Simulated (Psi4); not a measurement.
## SiF2: property calculation

- system: SiF2
- method: PBE0/6-311+G**, RKS (Psi4 1.11)

The geometry comes from this level: GFN2-xTB.

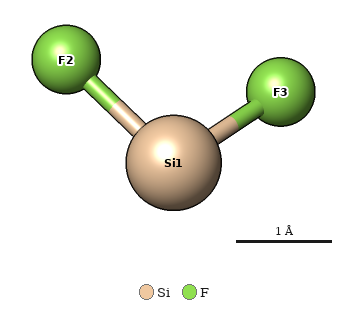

The structure (ball-and-stick view, seen at a tilt; atoms are numbered from 1 in the order of the input). Bond lengths as drawn: F–Si 1.62 Å.

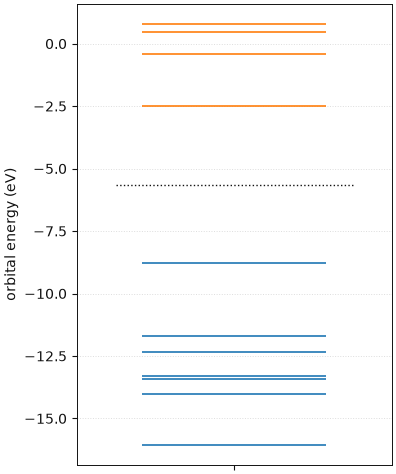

Orbital energies near the frontier; the dotted line parts filled from empty levels, and levels within 0.02 eV of each other stand side by side. Highest filled −8.78 eV, lowest empty −2.50 eV, 6.28 eV apart.

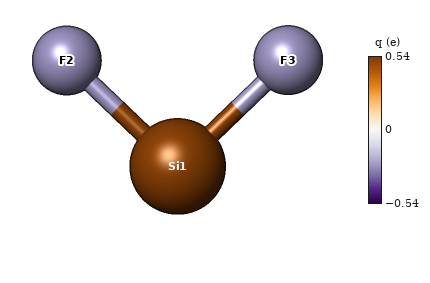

Mulliken charges, as the colour of each atom (ball-and-stick view, seen on its broad side; atoms are numbered from 1 in the order of the input). By element: Si +0.51 and F −0.26 e.

The input and output of the run follow.

Input file (job.inp)
```
memory 1.6 GB

molecule {
  0 1
  Si     0.004220    -0.007680    -0.744810
  F      1.165930    -0.017340     0.380560
  F     -1.170150     0.025020     0.364240
  symmetry c1
}

set {
  puream               true
  scf_type             pk
  dft_radial_points    35
  dft_spherical_points 110
}

e, wfn = energy('pbe0/6-311+G**', return_wfn=True)
oeprop(wfn, 'DIPOLE', 'QUADRUPOLE', 'MULLIKEN_CHARGES', 'LOWDIN_CHARGES', title='PBE0')
```

Launch command:
```bash
psi4 -i job.inp -o job.out -n 1
```

The program's output
```
Psi4 1.11 release

   => Loading Basis Set <=

    Name: 6-311+G**
    Role: ORBITAL
    Keyword: BASIS

         ---------------------------------------------------------
                                   SCF
                              RKS Reference
                        1 Threads,   1525 MiB Core
         ---------------------------------------------------------

  ==> Geometry <==

    Molecular point group: c1
    Full point group: Cs

    Geometry (in Angstrom), charge = 0, multiplicity = 1:

       Center              X                  Y                   Z               Mass
    ------------   -----------------  -----------------  -----------------  -----------------
         SI          -0.003765847938    -0.643477657112     0.000000000000    27.976926534650
         F           -1.165459227342     0.481950958505     0.000000000000    18.998403162730
         F            1.171004790839     0.465630108467    -0.000000000000    18.998403162730

  Running in c1 symmetry.

  Rotational constants: A =      0.83809  B =      0.32506  C =      0.23422 [cm^-1]
  Rotational constants: A =  25125.36196  B =   9745.19104  C =   7021.72553 [MHz]
  Nuclear repulsion =  100.838229127014060

  Charge       = 0
  Multiplicity = 1
  Electrons    = 32
  Nalpha       = 16
  Nbeta        = 16

  ==> Algorithm <==

  SCF Algorithm Type is PK.
  DIIS enabled.
  MOM disabled.
  Fractional occupation disabled.
  Guess Type is SAD.
  Energy threshold   = 1.00e-06
  Density threshold  = 1.00e-06
  Integral threshold = 1.00e-12

  ==> Primary Basis <==

  Basis Set: 6-311+G**
    Blend: 6-311+G**
    Number of shells: 34
    Number of basis functions: 74
    Number of Cartesian functions: 77
    Spherical Harmonics?: true
    Max angular momentum: 2

  ==> DFT Potential <==

   => LibXC <=

    Version 7.1.2

   => Composite Functional: PBE0 <=

    PBE0 Hyb-GGA Exchange-Correlation Functional

    Deriv               =              1
    GGA                 =           TRUE
    Meta                =          FALSE

    Exchange Hybrid     =           TRUE
    MP2 Hybrid          =          FALSE

   => Exchange Functionals <=

    0.7500   Perdew, Burke & Ernzerhof

   => Exact (HF) Exchange <=

    0.2500               HF

   => Correlation Functionals <=

    1.0000   Perdew, Burke & Ernzerhof

   => LibXC Density Thresholds  <==

    XC_HYB_GGA_XC_PBEH:  1.00E-15

   => Molecular Quadrature <=

    Radial Scheme          =       TREUTLER
    Pruning Scheme         =           NONE
    Nuclear Scheme         =       TREUTLER

    Blocking Scheme        =         OCTREE
    BS radius alpha        =              1
    Pruning alpha          =              1
    Radial Points          =             35
    Spherical Points       =            110
    Total Points           =          11536
    Total Blocks           =            127
    Max Points             =            252
    Max Functions          =             74
    Weights Tolerance      =       1.00E-15

  ==> Integral Setup <==

  Using in-core PK algorithm.
   Calculation information:
      Number of atoms:                   3
      Number of AO shells:              34
      Number of primitives:             63
      Number of atomic orbitals:        77
      Number of basis functions:        74

      Integral cutoff                 1.00e-12
      Number of threads:                 1

  Performing in-core PK
  Using 7703400 doubles for integral storage.
  We computed 160244 shell quartets total.
  Whereas there are 177310 unique shell quartets.

  ==> DiskJK: Disk-Based J/K Matrices <==

    J tasked:                  Yes
    K tasked:                  Yes
    wK tasked:                  No
    Memory [MiB]:             1123
    Schwarz Cutoff:          1E-12

  Cached 100.0% of DFT collocation blocks in 0.020 [GiB].

  Minimum eigenvalue in the overlap matrix is 3.8224168184E-03.
  Reciprocal condition number of the overlap matrix is 6.9074443659E-04.
    Using symmetric orthogonalization.

  ==> Pre-Iterations <==

  SCF Guess: Superposition of Atomic Densities via on-the-fly atomic UHF (no occupation information).

   -------------------------
    Irrep   Nso     Nmo
   -------------------------
     A         74      74
   -------------------------
    Total      74      74
   -------------------------

  ==> Iterations <==

                        Total Energy        Delta E     RMS |[F,P]|

   @RKS iter SAD:  -488.44401342077896   -4.88444e+02   0.00000e+00
   @RKS iter   1:  -488.90782309319013   -4.63810e-01   8.34275e-03 ADIIS/DIIS
   @RKS iter   2:  -488.70669041380808    2.01133e-01   1.35894e-02 ADIIS/DIIS
   @RKS iter   3:  -489.01416039728474   -3.07470e-01   9.56594e-04 ADIIS/DIIS
   @RKS iter   4:  -489.01505032371807   -8.89926e-04   8.06845e-05 DIIS
   @RKS iter   5:  -489.01505713719348   -6.81348e-06   2.38718e-05 DIIS
   @RKS iter   6:  -489.01505797908948   -8.41896e-07   1.48902e-05 DIIS
   @RKS iter   7:  -489.01505833685962   -3.57770e-07   1.52265e-06 DIIS
   @RKS iter   8:  -489.01505834128989   -4.43026e-09   2.82064e-07 DIIS
  Energy and wave function converged.

  ==> Post-Iterations <==

   Electrons on quadrature grid:
      Ntotal   =   31.9985122586 ; deviation = -1.488e-03

    Orbital Energies [Eh]
    ---------------------

    Doubly Occupied:

       1A    -66.336106     2A    -24.773468     3A    -24.773004
       4A     -5.416229     5A     -3.751929     6A     -3.750304
       7A     -3.746136     8A     -1.249937     9A     -1.220827
      10A     -0.590250    11A     -0.515475    12A     -0.493433
      13A     -0.488749    14A     -0.453278    15A     -0.430214
      16A     -0.322777

    Virtual:

      17A     -0.091767    18A     -0.015624    19A      0.016818
      20A      0.029031    21A      0.053485    22A      0.074908
      23A      0.100579    24A      0.228627    25A      0.234828
      26A      0.234973    27A      0.236978    28A      0.259448
      29A      0.278599    30A      0.307108    31A      0.307311
      32A      0.335327    33A      0.357751    34A      0.421938
      35A      0.422799    36A      0.606832    37A      0.619522
      38A      0.631948    39A      0.820948    40A      0.940585
      41A      1.193372    42A      1.212750    43A      1.223355
      44A      1.278122    45A      1.301695    46A      1.328660
      47A      1.366779    48A      1.397412    49A      1.443269
      50A      1.912719    51A      1.921899    52A      3.770935
      53A      3.780763    54A      3.783511    55A      3.784652
      56A      3.790962    57A      3.808245    58A      3.839776
      59A      3.894121    60A      4.021847    61A      4.206592
      62A      5.560597    63A      6.258963    64A      6.314992
      65A      6.318394    66A      6.343486    67A      6.363412
      68A      6.449592    69A     11.282484    70A     11.421447
      71A     11.425990    72A     66.913258    73A     66.917439
      74A    141.088914

    Final Occupation by Irrep:
              A
    DOCC [    16 ]
    NA   [    16 ]
    NB   [    16 ]

  @RKS Final Energy:  -489.01505834128989

   => Energetics <=

    Nuclear Repulsion Energy =            100.8382291270140598
    One-Electron Energy =                -880.7468137471583987
    Two-Electron Energy =                 322.3435185127856926
    DFT Exchange-Correlation Energy =     -31.4499922339312796
    Empirical Dispersion Energy =           0.0000000000000000
    VV10 Nonlocal Energy =                  0.0000000000000000
    Total Energy =                       -489.0150583412898868

Computation Completed

Properties will be evaluated at   0.000000,   0.000000,   0.000000 [a0]

Properties computed using the SCF density matrix

 Multipole Moments:

 ------------------------------------------------------------------------------------
     Multipole            Electronic (a.u.)      Nuclear  (a.u.)        Total (a.u.)
 ------------------------------------------------------------------------------------

 L = 1.  Multiply by 2.5417464519 to convert [e a0] to [Debye]
 Dipole X            :          0.0036571           -0.0053135           -0.0016565
 Dipole Y            :          0.1378839           -0.9079333           -0.7700494
 Dipole Z            :         -0.0000000            0.0000000           -0.0000000
 Magnitude           :                                                    0.7700512

 ------------------------------------------------------------------------------------

	total time  =          2 seconds =       0.03 minutes

Properties will be evaluated at   0.000000,   0.000000,   0.000000 [a0]

Properties computed using the PBE0 density matrix

 Multipole Moments:

 ------------------------------------------------------------------------------------
     Multipole            Electronic (a.u.)      Nuclear  (a.u.)        Total (a.u.)
 ------------------------------------------------------------------------------------

 L = 1.  Multiply by 2.5417464519 to convert [e a0] to [Debye]
 Dipole X            :          0.0036571           -0.0053135           -0.0016565
 Dipole Y            :          0.1378839           -0.9079333           -0.7700494
 Dipole Z            :         -0.0000000            0.0000000           -0.0000000
 Magnitude           :                                                    0.7700512

 L = 2.  Multiply by 1.3450342976 to convert [e a0^2] to [Debye ang]
 Quadrupole XX       :       -106.5247936           87.7272265          -18.7975672
 Quadrupole XY       :          0.4188704           -0.4071963            0.0116740
 Quadrupole XZ       :          0.0000000           -0.0000000            0.0000000
 Quadrupole YY       :        -52.6883798           35.1345714          -17.5538084
 Quadrupole YZ       :          0.0000000            0.0000000            0.0000000
 Quadrupole ZZ       :        -14.6768836            0.0000000          -14.6768836
 Traceless XX        :        -48.5614413           46.7732938           -1.7881474
 Traceless YY        :          5.2749725           -5.8193612           -0.5443887
 Traceless ZZ        :         43.2864687          -40.9539326            2.3325361

 ------------------------------------------------------------------------------------
  Mulliken Charges: (a.u.)
   Center  Symbol    Alpha    Beta     Spin     Total
       1    SI     6.74283  6.74283  0.00000  0.51434
       2     F     4.62900  4.62900  0.00000 -0.25800
       3     F     4.62817  4.62817  0.00000 -0.25634

   Total alpha = 16.00000, Total beta = 16.00000, Total charge =  0.00000

  Lowdin Charges: (a.u.)
   Center  Symbol    Alpha    Beta     Spin     Total
       1    SI     6.52838  6.52838  0.00000  0.94324
       2     F     4.73607  4.73607  0.00000 -0.47213
       3     F     4.73555  4.73555  0.00000 -0.47110

  Total alpha = 16.00000, Total beta = 16.00000, Total charge =  0.00000

    Psi4 run time: 0:00:01.49
```

Results in brief

| quantity | value |
| --- | --- |
| outcome | converged |
| total energy | −489.015058 hartree |
| basis functions | 74 |
| HOMO | −8.78 eV |
| LUMO | −2.50 eV |
| dipole moment | 1.96 D |
| hardware | 1 thread of AMD EPYC (Zen 3), 128 GiB of memory available, shared host |
| wall time | 3 s |
| peak memory | 0.26 GiB |
